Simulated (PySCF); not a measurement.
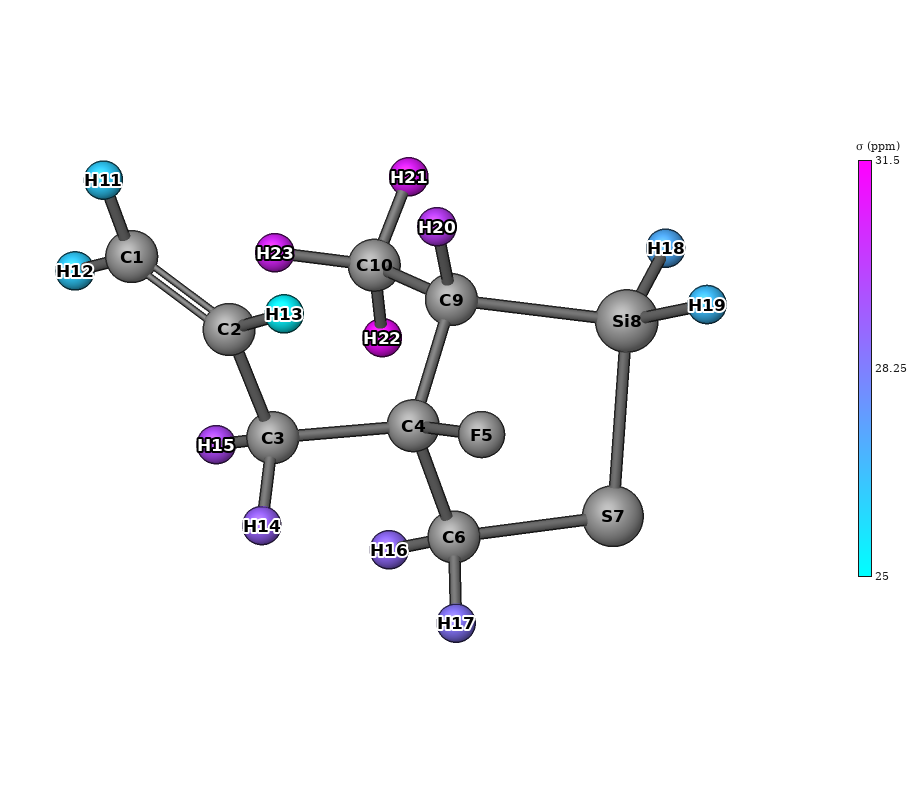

Atoms are coloured by their isotropic NMR shieldings (H only, the others grey). The geometry was computed by an optimisation with GFN2-xTB. No frequency run is at hand to confirm it as a minimum. Properties computed with GIAO PBE0/pcSseg-1 NMR shielding, non-relativistic, gas phase (PySCF 2.14.0).

List the isotropic NMR shieldings of the H atoms.

```json
{"atom": "H11", "σ (ppm)": "26.22"}
{"atom": "H12", "σ (ppm)": "26.27"}
{"atom": "H13", "σ (ppm)": "25.26"}
{"atom": "H14", "σ (ppm)": "28.95"}
{"atom": "H15", "σ (ppm)": "29.58"}
{"atom": "H16", "σ (ppm)": "28.75"}
{"atom": "H17", "σ (ppm)": "28.47"}
{"atom": "H18", "σ (ppm)": "27.04"}
{"atom": "H19", "σ (ppm)": "26.62"}
{"atom": "H20", "σ (ppm)": "29.91"}
{"atom": "H21", "σ (ppm)": "30.78"}
{"atom": "H22", "σ (ppm)": "31.17"}
{"atom": "H23", "σ (ppm)": "30.58"}
```

The geometry is semi-empirical. Around Si such bond lengths and angles can be off by a tenth of an ångström or more and by several degrees, and values that hang on the shape move with them.

The PBE0/pcSseg-1 NMR shielding run behind this (23 atoms in its input) took 3.4 min on one thread of Intel Xeon at 2.5 GHz, with a peak memory of 1.2 GiB. The host was shared with other jobs.
